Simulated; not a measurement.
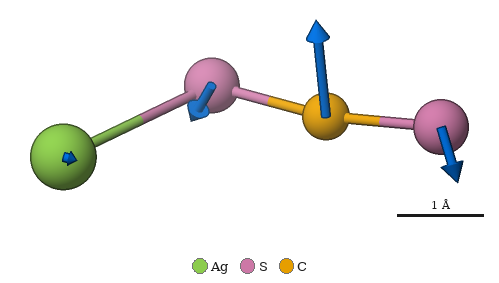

A relaxation of AgCS₂ (charge +1) (coarse preliminary run). The starting structure is drawn; blue arrows show the displacements, 20 times their true length. The two geometries are superimposed by the best rigid fit.

Style: ball-and-stick. Shown from a free direction.

The calculation used an electronic-structure code, RKS PBE-D4/def2-SVP. Set-up: force threshold 0.03 eV/Å; at most 250 steps.

Which element moves most?

Answer. Carbon: up to 0.062 Å, against 0.035 Å for sulfur.

Describe the change and its energy.

Answer. Over 4 geometry steps the energy falls by 0.031 eV. Largest force component: 0.6 eV/Å at the start, 0.0091 eV/Å at the end. The largest move after the best rigid fit is that of the C atom, 0.062 Å. By element the largest moves are C 0.062 Å, S 0.035 Å, Ag 0.009 Å. Some distances before and after: C–S 1.598 → 1.612 Å, C–S 1.532 → 1.543 Å, Ag–S 2.461 → 2.455 Å. Among the angles between lasting bonds that change: S–C–S 171.1° → 174.4°.

A run of the calculation behind this (4 atoms in its input) took 4 s (wall time) on 4 threads of Arm Neoverse V1. Launch command: `dft run in.yaml --threads 4 --pin off --events-out ev --progress --plain --max-ram 9574MiB`. The host was shared, and the program was a development build.
